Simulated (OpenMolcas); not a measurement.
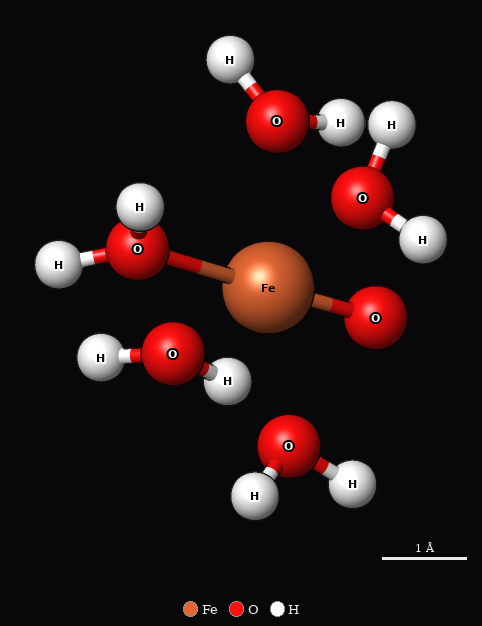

The structure as given in the input (ball-and-stick view, seen at a tilt). Sticks mark near contacts. Bond lengths as drawn: Fe–O 1.55 to 1.92 Å and H–O 0.96 to 0.97 Å.

## Excited-state calculation, with input and output: FeH10O6 (charge +2) (part 1 of 4)

System: FeH10O6, charge +2, multiplicity 5.
Method: MC-PDFT (trevPBE)/ANO-R1, sfX2C (OpenMolcas 26.06).

The geometry comes from this level: GFN2-xTB.

### Log
```
--- Start Module: gateway ---

                                              &GATEWAY

                       available to each process: 1.9 GB of memory, 1 thread

++    Symmetry information:
      ---------------------

                    Character Table for C1

                             E
                    a        1  x, y, xy, Rz, z, xz, Ry, yz, Rx, I
--

++    Basis set information:
      ----------------------

      Basis set label: FE.ANO-R...5S4P2D1F.

      Electronic valence basis set:
      ------------------
      Associated Effective Charge  26.000000 au
      Associated Actual Charge     26.000000 au
      Nuclear Model: Finite nucleus - Gaussian distribution
        Gaussian exponent, Xi/bohr**(-2):  2.95784E+08

      Shell  nPrim  nBasis  Cartesian Spherical Contaminant
         s      20       5        X
         p      12       4        X
         d       9       2                 X
         f       5       1                 X

      Basis set label: O.ANO-R...3S2P1D.

      Electronic valence basis set:
      ------------------
      Associated Effective Charge   8.000000 au
      Associated Actual Charge      8.000000 au
      Nuclear Model: Finite nucleus - Gaussian distribution
        Gaussian exponent, Xi/bohr**(-2):  5.86314E+08

      Shell  nPrim  nBasis  Cartesian Spherical Contaminant
         s      13       3        X
         p       8       2        X
         d       4       1                 X

      Basis set label: H.ANO-R...2S1P.

      Electronic valence basis set:
      ------------------
      Associated Effective Charge   1.000000 au
      Associated Actual Charge      1.000000 au
      Nuclear Model: Finite nucleus - Gaussian distribution
        Gaussian exponent, Xi/bohr**(-2):  2.12482E+09

      Shell  nPrim  nBasis  Cartesian Spherical Contaminant
         s       7       2        X
         p       4       1        X

      Basis set label: O.ANO-R...3S2P1D.

      Electronic valence basis set:
      ------------------
      Associated Effective Charge   8.000000 au
      Associated Actual Charge      8.000000 au
      Nuclear Model: Finite nucleus - Gaussian distribution
        Gaussian exponent, Xi/bohr**(-2):  5.86314E+08

      Shell  nPrim  nBasis  Cartesian Spherical Contaminant
         s      13       3        X
         p       8       2        X
         d       4       1                 X

      Basis set label: H.ANO-R...2S1P.

      Electronic valence basis set:
      ------------------
      Associated Effective Charge   1.000000 au
      Associated Actual Charge      1.000000 au
      Nuclear Model: Finite nucleus - Gaussian distribution
        Gaussian exponent, Xi/bohr**(-2):  2.12482E+09

      Shell  nPrim  nBasis  Cartesian Spherical Contaminant
         s       7       2        X
         p       4       1        X

      Basis set label: O.ANO-R...3S2P1D.

      Electronic valence basis set:
      ------------------
      Associated Effective Charge   8.000000 au
      Associated Actual Charge      8.000000 au
      Nuclear Model: Finite nucleus - Gaussian distribution
        Gaussian exponent, Xi/bohr**(-2):  5.86314E+08

      Shell  nPrim  nBasis  Cartesian Spherical Contaminant
         s      13       3        X
         p       8       2        X
         d       4       1                 X

      Basis set label: H.ANO-R...2S1P.

      Electronic valence basis set:
      ------------------
      Associated Effective Charge   1.000000 au
      Associated Actual Charge      1.000000 au
      Nuclear Model: Finite nucleus - Gaussian distribution
        Gaussian exponent, Xi/bohr**(-2):  2.12482E+09

      Shell  nPrim  nBasis  Cartesian Spherical Contaminant
         s       7       2        X
         p       4       1        X

      Basis set label: O.ANO-R...3S2P1D.

      Electronic valence basis set:
      ------------------
      Associated Effective Charge   8.000000 au
      Associated Actual Charge      8.000000 au
      Nuclear Model: Finite nucleus - Gaussian distribution
        Gaussian exponent, Xi/bohr**(-2):  5.86314E+08

      Shell  nPrim  nBasis  Cartesian Spherical Contaminant
         s      13       3        X
         p       8       2        X
         d       4       1                 X

      Basis set label: H.ANO-R...2S1P.

      Electronic valence basis set:
      ------------------
      Associated Effective Charge   1.000000 au
      Associated Actual Charge      1.000000 au
      Nuclear Model: Finite nucleus - Gaussian distribution
        Gaussian exponent, Xi/bohr**(-2):  2.12482E+09

      Shell  nPrim  nBasis  Cartesian Spherical Contaminant
         s       7       2        X
         p       4       1        X

      Basis set label: O.ANO-R...3S2P1D.

      Electronic valence basis set:
      ------------------
      Associated Effective Charge   8.000000 au
      Associated Actual Charge      8.000000 au
      Nuclear Model: Finite nucleus - Gaussian distribution
        Gaussian exponent, Xi/bohr**(-2):  5.86314E+08

      Shell  nPrim  nBasis  Cartesian Spherical Contaminant
         s      13       3        X
         p       8       2        X
         d       4       1                 X

      Basis set label: H.ANO-R...2S1P.

      Electronic valence basis set:
      ------------------
      Associated Effective Charge   1.000000 au
      Associated Actual Charge      1.000000 au
      Nuclear Model: Finite nucleus - Gaussian distribution
        Gaussian exponent, Xi/bohr**(-2):  2.12482E+09

      Shell  nPrim  nBasis  Cartesian Spherical Contaminant
         s       7       2        X
         p       4       1        X
--

++    Molecular structure info:
      -------------------------

                    ************************************************
                    **** Cartesian Coordinates / bohr, angstrom ****
                    ************************************************

     Center  Label                x              y              z                     x              y              z
        1      FE1             -0.108867      -0.132791       0.317191             -0.057610      -0.070270       0.167850
        2      O2               0.073662      -0.293663       3.233624              0.038980      -0.155400       1.711160
        3      O3              -0.340000       0.170850      -3.290920             -0.179920       0.090410      -1.741480
        4      H4              -0.326394       1.780462      -4.173706             -0.172720       0.942180      -2.208630
        5      H5              -0.527196      -1.095966      -4.603278             -0.278980      -0.579960      -2.435950
        6      O6               4.037192       0.255491       0.298331              2.136390       0.135200       0.157870
        7      H7               5.481547      -0.045656      -0.770026              2.900710      -0.024160      -0.407480
        8      H8               4.591921       0.141484       2.030303              2.429940       0.074870       1.074390
        9      O9              -4.180925       0.000775       0.814302             -2.212450       0.000410       0.430910
       10      H10             -4.545037      -0.177691       2.591967             -2.405130      -0.094030       1.371610
       11      H11             -5.770751       0.020692      -0.077365             -3.053750       0.010950      -0.040940
       12      O12              0.039968       4.189976       0.229488              0.021150       2.217240       0.121440
       13      H13              1.656798       4.969564       0.526402              0.876740       2.629780       0.278560
       14      H14             -1.137672       5.035856       1.326153             -0.602030       2.664860       0.701770
       15      O15              0.220758      -4.272595       0.273217              0.116820      -2.260960       0.144580
       16      H16              0.287257      -4.798071       2.017302              0.152010      -2.539030       1.067510
       17      H17              0.547737      -5.748717      -0.742984              0.289850      -3.042090      -0.393170

                    *************************************************
                    **** InterNuclear Distances / bohr, angstrom ****
                    *************************************************

     Atom centers         bohr        angstrom
   14 H14      12 O12     1.817971        0.962029
   13 H13      12 O12     1.819356        0.962762
    7 H7        6 O6      1.821603        0.963951
   17 H17      15 O15     1.821679        0.963991
    8 H8        6 O6      1.822210        0.964272
   16 H16      15 O15     1.822740        0.964552
   11 H11       9 O9      1.822914        0.964645
   10 H10       9 O9      1.823327        0.964863
    5 H5        3 O3      1.833616        0.970308
    4 H4        3 O3      1.835850        0.971490
   14 H14      13 H13     2.907415        1.538538
    5 H5        4 H4      2.915251        1.542685
    2 O2        1 FE1     2.926564        1.548671
   17 H17      16 H16     2.930998        1.551018
   11 H11      10 H10     2.943988        1.557892
    8 H8        7 H7      2.944197        1.558002
    3 O3        1 FE1     3.628234        1.919979
    9 O9        1 FE1     4.104462        2.171988
   15 O15       1 FE1     4.153139        2.197747
    6 O6        1 FE1     4.164244        2.203623
   12 O12       1 FE1     4.326218        2.289336
   10 H10       2 O2      4.664499        2.468346
   16 H16       2 O2      4.670627        2.471589
    8 H8        2 O2      4.695956        2.484993
    4 H4        1 FE1     4.886308        2.585723
    9 O9        2 O2      4.903194        2.594659
   15 O15       2 O2      4.961607        2.625569
    6 O6        2 O2      4.962569        2.626078
   16 H16       1 FE1     4.981178        2.635926
   10 H10       1 FE1     4.985602        2.638267
    8 H8        1 FE1     5.010728        2.651563
    5 H5        1 FE1     5.031274        2.662436
   12 O12       4 H4      5.032703        2.663192
   13 H13       6 O6      5.285903        2.797180
   12 O12       3 O3      5.356401        2.834485
   14 H14       1 FE1     5.365757        2.839437
   12 O12       2 O2      5.397128        2.856037
   13 H13       1 FE1     5.403274        2.859290
   12 O12       6 O6      5.609164        2.968242
    9 O9        3 O3      5.624454        2.976333
    6 O6        3 O3      5.661245        2.995802
--

            Nuclear Potential Energy            650.93810774 au

--- Stop Module: gateway /rc=_RC_ALL_IS_WELL_ ---
--- Module gateway spent 2 seconds ---

--- Start Module: seward ---

                                              &SEWARD

                       available to each process: 1.9 GB of memory, 1 thread

               SEWARD will generate:
                  Multipole Moment integrals up to order  2
                  Kinetic Energy integrals
                  Nuclear Attraction integrals (finite nuclei - Gaussian type)
                  One-Electron Hamiltonian integrals
                  Velocity integrals
                  Relativistic X2C integrals
                  Orbital angular momentum around ( -0.0507  -0.0403   0.2517 )
                  Velocity quadrupole around ( -0.0507  -0.0403   0.2517 )
                  Atomic mean-field integrals
                  RI decomposed two-electron repulsion integrals stored Cholesky style
                   - acCD auxiliary basis
                   - CD Threshold:   1.00E-04

                   Integrals are discarded if absolute value <: 1.00E-14
                   Integral cutoff threshold is set to       <: 1.00E-16

            Nuclear Potential Energy            650.93810774 au

      Basis set specifications :
      Symmetry species         a
      Basis functions          168

--- Stop Module: seward /rc=_RC_ALL_IS_WELL_ ---
--- Module seward spent 16 seconds ---

--- Start Module: rasscf ---

                                              &RASSCF

                       available to each process: 1.9 GB of memory, 1 thread

      Header of the ONEINT file:
      --------------------------

      OrdInt status: non-squared

      Cartesian coordinates in angstrom:
      -----------------------------------------------------
      No.  Label        X            Y            Z
      -----------------------------------------------------
       1   FE1       -0.05761000  -0.07027000   0.16785000
       2   O2         0.03898000  -0.15540000   1.71116000
       3   O3        -0.17992000   0.09041000  -1.74148000
       4   H4        -0.17272000   0.94218000  -2.20863000
       5   H5        -0.27898000  -0.57996000  -2.43595000
       6   O6         2.13639000   0.13520000   0.15787000
       7   H7         2.90071000  -0.02416000  -0.40748000
       8   H8         2.42994000   0.07487000   1.07439000
       9   O9        -2.21245000   0.00041000   0.43091000
      10   H10       -2.40513000  -0.09403000   1.37161000
      11   H11       -3.05375000   0.01095000  -0.04094000
      12   O12        0.02115000   2.21724000   0.12144000
      13   H13        0.87674000   2.62978000   0.27856000
      14   H14       -0.60203000   2.66486000   0.70177000
      15   O15        0.11682000  -2.26096000   0.14458000
      16   H16        0.15201000  -2.53903000   1.06751000
      17   H17        0.28985000  -3.04209000  -0.39317000
      -----------------------------------------------------
      Nuclear repulsion energy =  650.93810774

++    Wave function specifications:
      -----------------------------

      Number of closed shell electrons          76
      Number of electrons in active shells       6
      Max number of holes in RAS1 space          0
      Max nr of electrons in RAS3 space          0
      Number of inactive orbitals               38
      Number of active orbitals                  5
      Number of secondary orbitals             125
      Spin quantum number                      2.0
      State symmetry                             1
--

++    Orbital specifications:
      -----------------------

      Symmetry species                           1
                                                 a
      Frozen orbitals                            0
      Inactive orbitals                         38
      Active orbitals                            5
      RAS1 orbitals                              0
      RAS2 orbitals                              5
      RAS3 orbitals                              0
      Secondary orbitals                       125
      Deleted orbitals                           0
      Number of basis functions                168
--

++    CI expansion specifications:
      ----------------------------

      Number of CSFs                             5
      Number of determinants                     5
      Number of root(s) required                 5
      Root chosen for geometry opt.              5
      CI roots used                              1     2     3     4     5
      weights                                0.200 0.200 0.200 0.200 0.200
      highest root included in the CI            5
      max. size of the explicit Hamiltonian      5
--

++    Optimization specifications:
      ----------------------------

      RASSCF algorithm: LK RI/DF
      Maximum number of macro iterations       200
      Maximum number of SX iterations          100
      Threshold for RASSCF energy            1.000E-08
      Threshold for max MO rotation          1.000E-01
      Threshold for max BLB element          1.000E-04
      Level shift parameter                  5.000E-01
      Make Quasi-Newton update
--

      The MO-coefficients are taken from the file:
      step2.RasOrb
      Title: RASSCF average (pseudo-natural) orbitals

      Total molecular charge    2.00

      ************************************************************************************************************************
      *                                            Wave function control section                                             *
      ************************************************************************************************************************

                                         RASSCF iterations: Energy and convergence statistics
                                         ----------------------------------------------------

          iter iter root      energy       change     param      element    value   shift minimum  type update hh:mm:ss
 Nr of preliminary CI iterations:   1
      Total energies have been shifted. Add                -1000.00 au
        1   1    4    0  -726.13068133    0.00E+00   1.13E-05   42  44 1  1.11E-05   0.37   0.00    SX    NO    0:00:03
        2   1    3    0  -726.13068133   -1.02E-09   1.00E-05   42  44 1  9.87E-06   0.37   0.00    SX    NO    0:00:02
        3   1    3    0  -726.13068133   -5.52E-10   8.98E-06   42  44 1  8.80E-06   0.37   0.00    SX    NO    0:00:01
        4   1    3    0  -726.13068133   -4.29E-10   8.07E-06   42  44 1  7.88E-06   0.37   0.00    SX    NO    0:00:01
      Convergence after  4 iterations
        5   1    3    0  -726.13068133   -3.37E-10   8.07E-06   42  44 1  7.07E-06   0.37   0.00    SX    NO    0:00:02

      ************************************************************************************************************************
                                                      Wave function printout:
                       occupation of active orbitals, and spin coupling of open shells (u,d: Spin up or down)
      ************************************************************************************************************************

      Note: transformation to natural orbitals
      has been made, which may change the order of the CSFs.

      printout of CI-coefficients larger than  0.05 for root  1
      energy=   -1726.227459
      conf/sym  11111     Coeff  Weight
             1  2uuuu   0.73633 0.54218
             2  u2uuu  -0.05158 0.00266
             3  uu2uu  -0.64082 0.41065
             4  uuu2u  -0.08491 0.00721
             5  uuuu2   0.19313 0.03730

      printout of CI-coefficients larger than  0.05 for root  2
      energy=   -1726.187741
      conf/sym  11111     Coeff  Weight
             1  2uuuu   0.49086 0.24094
             3  uu2uu   0.49113 0.24121
             4  uuu2u  -0.54402 0.29595
             5  uuuu2  -0.46884 0.21981

      printout of CI-coefficients larger than  0.05 for root  3
      energy=   -1726.185885
      conf/sym  11111     Coeff  Weight
             1  2uuuu  -0.41278 0.17039
             3  uu2uu  -0.29989 0.08993
             4  uuu2u  -0.83092 0.69043
             5  uuuu2   0.22038 0.04857
```

The OpenMolcas run behind this (17 atoms in its input) took 77 s (wall time) on one thread of Arm Neoverse V1. The command was `pymolcas step6.input > step6.log`. The host was shared, so the time is rough.
